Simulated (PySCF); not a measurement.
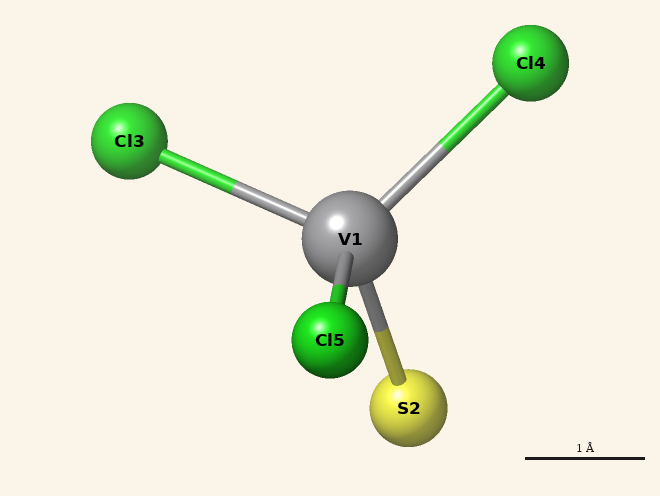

Numbered structure. Charge 0, singlet. The geometry was computed by an optimisation with PBE0/def2-SVP.

List the bonds and their lengths.

```json
{"bond": "V1–S2", "length (Å)": "1.968"}
{"bond": "V1–Cl3", "length (Å)": "2.121"}
{"bond": "V1–Cl4", "length (Å)": "2.121"}
{"bond": "V1–Cl5", "length (Å)": "2.121"}
```

The search tried a few shapes and spins; others may lie lower.

Timing: the run behind this (5 atoms in its input) took 2 min of wall time on 2 threads (processor not recorded).
